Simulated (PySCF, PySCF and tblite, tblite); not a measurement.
# C4H11NSi: a path driven as ring inversion, and NMR exchange, part 2 of 3

PySCF and tblite. Atoms count from 0. Earlier steps stand in the parts before.

### 10 Saddle search, leg 2

The job: settings as JSON, then the geometry in Å.

```
{"job": {"xc": "GFN2-xTB", "basis": "xTB", "kind": "saddle"}, "charge": 0, "multiplicity": 1}
C      1.206222    -0.798722    -0.358770
C      1.450697     0.590067     0.260369
Si    -0.146701     1.622645     0.148987
C     -1.344320     0.345471    -0.590699
C     -1.224950    -0.949510     0.211134
N      0.107207    -1.560651     0.193086
H      1.033890    -0.687137    -1.432906
H      2.100305    -1.418743    -0.237440
H      1.772746     0.470229     1.296281
H      2.277276     1.062448    -0.270328
H     -0.603250     2.003452     1.493619
H     -0.015713     2.807006    -0.703221
H     -1.116046     0.147724    -1.637947
H     -2.381513     0.677138    -0.554479
H     -1.925364    -1.698234    -0.185977
H     -1.535699    -0.735811     1.243565
H      0.345215    -1.877373     1.124726
```

What it wrote:

```text
step      E/eV     max force
  0    -511.68645   0.0308
  1    -511.69510   0.0499
  2    -511.69667   0.0385
  3    -511.69685   0.0054
  4    -511.69685   0.0047
  5    -511.69685   0.0017
lowest wavenumbers (cm-1): -96.7 162.7 286.4 300.1 393.1 471.8
```

Point group C1; 1 imaginary mode, 97i cm⁻¹, carried by N5, C4, H16, C1. Steps downhill from it reached both ends.

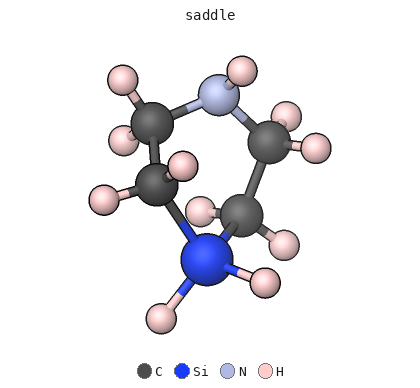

The saddle point.

### 11 Nudged elastic band, leg 3

The job: settings as JSON, then the geometry in Å.

```
{"job": {"xc": "GFN2-xTB", "basis": "xTB", "kind": "neb"}, "charge": 0, "multiplicity": 1}
C      1.214903    -0.753094    -0.401726
C      1.363265     0.534074     0.423256
Si    -0.117355     1.658739     0.011703
C     -1.402905     0.361100    -0.528095
C     -1.170329    -0.909006     0.285558
N      0.073589    -1.585878    -0.063210
H      1.128983    -0.481587    -1.460652
H      2.107617    -1.377234    -0.302372
H      1.400584     0.281631     1.484670
H      2.316512     1.000929     0.178463
H     -0.572666     2.384959     1.203575
H      0.195395     2.583151    -1.082525
H     -1.321940     0.123862    -1.588350
H     -2.423843     0.700958    -0.356836
H     -1.975248    -1.632213     0.102953
H     -1.210305    -0.642689     1.356758
H      0.314569    -2.218172     0.691900
```

What it wrote:

```text
image   E - E0 / eV
  0       0.0000
  1       0.0355
  2       0.0645
  3       0.0385
  4      -0.0101
  5      -0.0470
  6      -0.0544
```

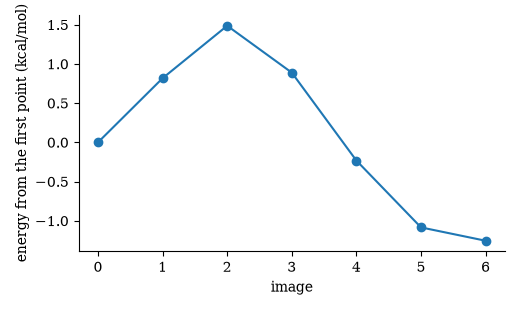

Energy along the band.

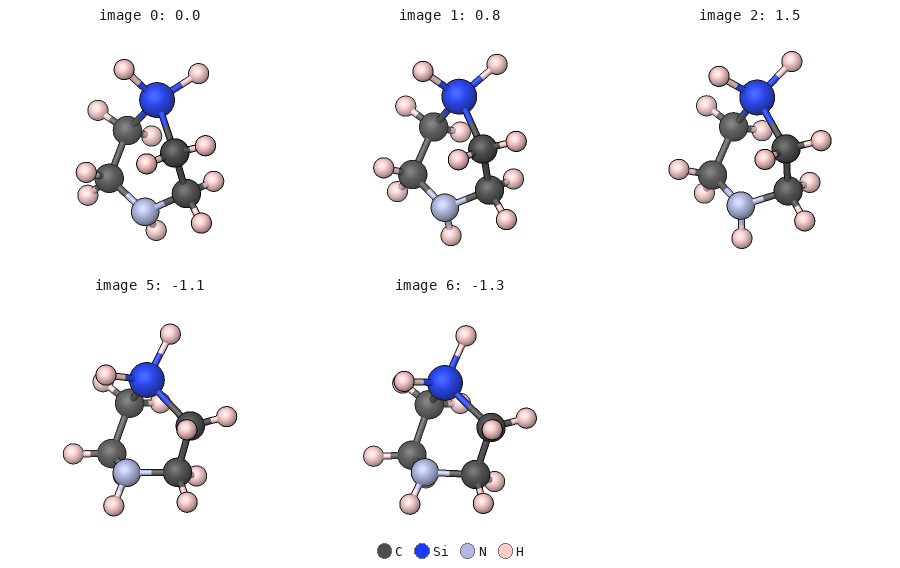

Images along the band, with energies in kcal/mol.

### 12 Saddle search, leg 3

The job: settings as JSON, then the geometry in Å.

```
{"job": {"xc": "GFN2-xTB", "basis": "xTB", "kind": "saddle"}, "charge": 0, "multiplicity": 1}
C      1.331223    -0.762163    -0.276676
C      1.295758     0.569101     0.474214
Si    -0.131419     1.668032    -0.133324
C     -1.535349     0.400670    -0.337625
C     -1.103812    -0.921865     0.295393
N      0.043354    -1.450332    -0.414606
H      1.698227    -0.568693    -1.293758
H      2.061777    -1.427406     0.205087
H      1.184261     0.388383     1.544721
H      2.264710     1.050316     0.341073
H     -0.447374     2.663250     0.900148
H      0.209718     2.331214    -1.395842
H     -1.723941     0.211236    -1.394155
H     -2.473209     0.734235     0.104791
H     -1.902600    -1.664252     0.190884
H     -0.924488    -0.791623     1.377562
H      0.153164    -2.430104    -0.187887
```

What it wrote:

```text
step      E/eV     max force
  0    -511.64813   0.0605
  1    -511.65344   0.0689
  2    -511.65373   0.0033
lowest wavenumbers (cm-1): -111.4 161.8 280.4 302.3 398.6 466.6
```

Point group C1; 1 imaginary mode, 111i cm⁻¹, carried by N5, C0, H16, C3. Steps downhill from it reached both ends.

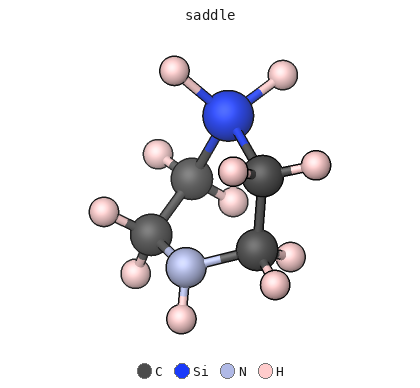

The saddle point.

### 13 Shieldings, start: PBE0/pcSseg-1

The job: settings as JSON, then the geometry in Å.

```
{"job": {"kind": "nmr", "xc": "PBE0", "basis": "pcSseg-1", "pop": false}, "charge": 0, "multiplicity": 1}
C      1.273032    -0.888259    -0.135168
C      1.439024     0.559835     0.351955
Si    -0.052153     1.606452    -0.194259
C     -1.519368     0.435424     0.111189
C     -1.156939    -0.990429    -0.333023
N      0.042339    -1.536295     0.267166
H      1.310903    -0.913973    -1.228308
H      2.097542    -1.503941     0.241126
H      1.521585     0.553907     1.441455
H      2.378561     0.958510    -0.030276
H     -0.168179     2.834328     0.599303
H      0.051255     1.918578    -1.625451
H     -2.414968     0.756972    -0.420071
H     -1.775556     0.415330     1.173172
H     -1.015683    -1.011745    -1.417797
H     -1.977205    -1.675128    -0.090484
H     -0.041186    -1.507537     1.279562
```

What it wrote:

```text
coarse grid: 13856 points
cycle   1  E = -502.7866704954  dE =  5.332e-01  |g| = 4.346e-01  |ddm| = 3.563e+00
cycle   2  E = -502.7729596029  dE =  1.371e-02  |g| = 4.981e-01  |ddm| = 8.913e-01
cycle   3  E = -502.8352952369  dE = -6.234e-02  |g| = 5.103e-02  |ddm| = 5.140e-01
cycle   4  E = -502.8358435319  dE = -5.483e-04  |g| = 1.229e-02  |ddm| = 6.180e-02
cycle   5  E = -502.8358714811  dE = -2.795e-05  |g| = 5.800e-03  |ddm| = 1.773e-02
cycle   6  E = -502.8358791529  dE = -7.672e-06  |g| = 1.064e-03  |ddm| = 5.714e-03
final grid: 126848 points
cycle   7  E = -502.8699517153  dE = -3.230e-05  |g| = 8.659e-03  |ddm| = 2.506e-02
cycle   8  E = -502.8699406836  dE =  1.103e-05  |g| = 1.088e-02  |ddm| = 1.762e-02
cycle   9  E = -502.8699710599  dE = -3.038e-05  |g| = 4.058e-04  |ddm| = 1.006e-02
cycle  10  E = -502.8699710952  dE = -3.530e-08  |g| = 6.922e-05  |ddm| = 5.302e-04
cycle  11  E = -502.8699710960  dE = -8.337e-10  |g| = 3.538e-05  |ddm| = 8.458e-05
cycle  12  E = -502.8699710963  dE = -2.905e-10  |g| = 4.510e-06  |ddm| = 3.169e-05
converged SCF energy = -502.8699710963

GIAO shielding tensors (ppm)
atom      isotropic    diamagn.    paramagn.     s11        s22        s33       span
  0 C      136.529     244.799    -108.270    119.099    126.260    164.229     45.130
  1 C      174.281     252.937     -78.655    150.096    184.358    188.389     38.293
  2 Si     401.872     879.723    -477.851    383.054    401.245    421.317     38.262
  3 C      174.281     252.939     -78.658    150.090    184.365    188.387     38.297
  4 C      136.531     244.798    -108.267    119.114    126.252    164.228     45.114
  5 N      203.482     321.565    -118.083    178.101    179.207    253.139     75.038
  6 H       29.051      30.486      -1.435     24.818     28.411     33.924      9.106
  7 H       28.087      29.279      -1.193     21.984     27.651     34.625     12.640
  8 H       31.119      31.657      -0.538     27.829     28.796     36.731      8.902
  9 H       31.064      30.274       0.791     26.984     27.819     38.390     11.406
 10 H       27.455      28.826      -1.371     24.331     24.713     33.320      8.988
 11 H       27.462      29.115      -1.654     24.536     25.329     32.519      7.983
 12 H       31.065      30.273       0.792     26.983     27.820     38.391     11.408
 13 H       31.119      31.657      -0.538     27.830     28.797     36.731      8.901
 14 H       29.050      30.484      -1.434     24.818     28.408     33.923      9.105
 15 H       28.087      29.278      -1.191     21.986     27.650     34.624     12.639
 16 H       31.982      34.334      -2.352     25.282     31.369     39.295     14.013
```

Wall time 22 s (1 thread of Intel Xeon at 2.80GHz, shared host); peak memory 0.76 GiB.

Key values: HOMO -6.24 eV, LUMO 1.12 eV; dipole 0.78 D.

### 14 Shieldings, saddle of leg 3: PBE0/pcSseg-1

The job: settings as JSON, then the geometry in Å.

```
{"job": {"kind": "nmr", "xc": "PBE0", "basis": "pcSseg-1", "pop": false}, "charge": 0, "multiplicity": 1}
C      1.337033    -0.749331    -0.280455
C      1.283366     0.563509     0.500097
Si    -0.121611     1.664013    -0.153466
C     -1.539942     0.405349    -0.316321
C     -1.097632    -0.929879     0.282884
N      0.056613    -1.449061    -0.424756
H      1.697292    -0.531500    -1.295520
H      2.077812    -1.413270     0.186408
H      1.133432     0.353633     1.560630
H      2.257346     1.044674     0.416726
H     -0.425815     2.716750     0.825261
H      0.232548     2.255669    -1.447838
H     -1.794574     0.239884    -1.362625
H     -2.448083     0.737887     0.185953
H     -1.896161    -1.669124     0.160131
H     -0.928214    -0.809475     1.367606
H      0.176591    -2.429727    -0.204717
```

What it wrote:

```text
coarse grid: 13856 points
cycle   1  E = -502.7761950561  dE =  5.312e-01  |g| = 4.423e-01  |ddm| = 3.582e+00
cycle   2  E = -502.7542308004  dE =  2.196e-02  |g| = 5.381e-01  |ddm| = 9.250e-01
cycle   3  E = -502.8260663915  dE = -7.184e-02  |g| = 4.821e-02  |ddm| = 5.446e-01
cycle   4  E = -502.8265191062  dE = -4.527e-04  |g| = 1.582e-02  |ddm| = 5.646e-02
cycle   5  E = -502.8265670389  dE = -4.793e-05  |g| = 6.390e-03  |ddm| = 1.905e-02
cycle   6  E = -502.8265759876  dE = -8.949e-06  |g| = 1.163e-03  |ddm| = 6.025e-03
final grid: 126848 points
cycle   7  E = -502.8610889170  dE = -4.087e-05  |g| = 9.007e-03  |ddm| = 3.088e-02
cycle   8  E = -502.8610758978  dE =  1.302e-05  |g| = 1.153e-02  |ddm| = 1.836e-02
cycle   9  E = -502.8611098335  dE = -3.394e-05  |g| = 4.949e-04  |ddm| = 1.048e-02
cycle  10  E = -502.8611098817  dE = -4.820e-08  |g| = 1.371e-04  |ddm| = 5.963e-04
cycle  11  E = -502.8611098846  dE = -2.930e-09  |g| = 7.162e-05  |ddm| = 1.457e-04
cycle  12  E = -502.8611098856  dE = -1.014e-09  |g| = 9.124e-06  |ddm| = 6.249e-05
cycle  13  E = -502.8611098856  dE = -1.933e-11  |g| = 2.633e-06  |ddm| = 1.182e-05
converged SCF energy = -502.8611098856

GIAO shielding tensors (ppm)
atom      isotropic    diamagn.    paramagn.     s11        s22        s33       span
  0 C      142.789     242.470     -99.681    122.975    135.951    169.439     46.464
  1 C      182.524     251.802     -69.278    172.391    184.507    190.674     18.283
  2 Si     398.614     879.346    -480.732    384.359    388.363    423.120     38.761
  3 C      175.742     250.901     -75.159    157.678    174.613    194.936     37.258
  4 C      145.626     245.438     -99.812    129.224    142.444    165.210     35.986
  5 N      228.918     318.927     -90.010    185.124    215.571    286.058    100.933
  6 H       28.266      29.556      -1.290     22.788     27.597     34.412     11.624
  7 H       28.183      29.339      -1.156     22.534     27.726     34.289     11.755
  8 H       30.403      31.253      -0.850     26.641     27.778     36.790     10.149
  9 H       31.114      29.620       1.494     26.551     28.024     38.768     12.218
 10 H       27.482      28.626      -1.144     24.246     24.958     33.242      8.996
 11 H       27.545      28.700      -1.155     24.224     25.212     33.200      8.976
 12 H       30.586      30.168       0.418     26.387     28.185     37.185     10.797
 13 H       30.833      29.782       1.050     25.925     28.029     38.544     12.620
 14 H       28.753      29.546      -0.793     23.451     27.728     35.080     11.629
 15 H       28.482      31.321      -2.840     24.771     26.822     33.851      9.080
 16 H       31.228      32.404      -1.177     21.177     30.325     42.181     21.003
```

Run time: 23 s. Hardware: 1 thread of Intel Xeon at 2.80GHz, shared host; peak memory 0.83 GiB.

In short: HOMO -6.03 eV, LUMO 0.96 eV; dipole 1.28 D.

### 15 Shieldings, end: PBE0/pcSseg-1

The job: settings as JSON, then the geometry in Å.

```
{"job": {"kind": "nmr", "xc": "PBE0", "basis": "pcSseg-1", "pop": false}, "charge": 0, "multiplicity": 1}
C      1.285482    -0.743821     0.251649
C      1.420669     0.729028    -0.130929
Si    -0.212590     1.638861     0.205816
C     -1.514638     0.395247    -0.399707
C     -1.125202    -1.017339     0.032647
N      0.191339    -1.372110    -0.467936
H      2.204364    -1.277686    -0.010741
H      1.151683    -0.823726     1.347119
H      2.256149     1.163447     0.417756
H      1.668534     0.784724    -1.191064
H     -0.372802     1.879435     1.648905
H     -0.289791     2.908226    -0.523128
H     -1.574041     0.414559    -1.488089
H     -2.510506     0.621698    -0.019167
H     -1.840644    -1.737666    -0.376534
H     -1.173532    -1.086118     1.135938
H      0.302455    -2.379836    -0.432448
```

What it wrote:

```text
coarse grid: 13856 points
cycle   1  E = -502.7867102681  dE =  5.389e-01  |g| = 4.442e-01  |ddm| = 3.581e+00
cycle   2  E = -502.7611697522  dE =  2.554e-02  |g| = 5.517e-01  |ddm| = 9.795e-01
cycle   3  E = -502.8371706818  dE = -7.600e-02  |g| = 4.717e-02  |ddm| = 5.971e-01
cycle   4  E = -502.8375839270  dE = -4.132e-04  |g| = 1.896e-02  |ddm| = 6.088e-02
cycle   5  E = -502.8376552298  dE = -7.130e-05  |g| = 6.415e-03  |ddm| = 2.311e-02
cycle   6  E = -502.8376639803  dE = -8.750e-06  |g| = 1.172e-03  |ddm| = 6.059e-03
final grid: 126848 points
cycle   7  E = -502.8711450271  dE = -3.060e-05  |g| = 8.677e-03  |ddm| = 2.618e-02
cycle   8  E = -502.8711322599  dE =  1.277e-05  |g| = 1.123e-02  |ddm| = 1.852e-02
cycle   9  E = -502.8711643988  dE = -3.214e-05  |g| = 5.053e-04  |ddm| = 1.069e-02
cycle  10  E = -502.8711644444  dE = -4.566e-08  |g| = 2.006e-04  |ddm| = 6.652e-04
cycle  11  E = -502.8711644520  dE = -7.513e-09  |g| = 5.236e-05  |ddm| = 1.904e-04
cycle  12  E = -502.8711644525  dE = -5.546e-10  |g| = 1.016e-05  |ddm| = 5.688e-05
converged SCF energy = -502.8711644525

GIAO shielding tensors (ppm)
atom      isotropic    diamagn.    paramagn.     s11        s22        s33       span
  0 C      134.997     245.744    -110.747    110.151    130.418    164.423     54.272
  1 C      174.938     250.267     -75.329    153.435    183.269    188.110     34.675
  2 Si     399.883     879.221    -479.337    379.978    398.015    421.657     41.679
  3 C      174.915     250.257     -75.342    153.360    183.291    188.095     34.735
  4 C      135.011     245.755    -110.745    110.150    130.456    164.426     54.277
  5 N      206.149     318.626    -112.478    192.245    192.853    233.349     41.104
  6 H       28.252      29.601      -1.349     23.116     27.351     34.291     11.175
  7 H       28.936      30.649      -1.713     24.353     28.338     34.117      9.764
  8 H       31.052      29.623       1.429     26.643     27.983     38.530     11.887
  9 H       30.628      30.331       0.297     27.051     28.074     36.760      9.708
 10 H       27.617      28.820      -1.203     24.657     25.424     32.771      8.114
 11 H       27.559      28.416      -0.857     24.506     24.745     33.428      8.922
 12 H       30.628      30.320       0.308     27.059     28.069     36.755      9.696
 13 H       31.051      29.604       1.447     26.642     27.980     38.530     11.888
 14 H       28.253      29.588      -1.335     23.116     27.353     34.291     11.175
 15 H       28.939      30.643      -1.704     24.365     28.338     34.115      9.750
 16 H       30.639      32.092      -1.452     21.509     29.267     41.142     19.634
```

It took 22 s on 1 thread of Intel Xeon at 2.80GHz, shared host; peak memory 0.83 GiB.

This run: HOMO -6.47 eV, LUMO 1.20 eV; dipole 1.16 D.

(Continued in part 3 of 3.)
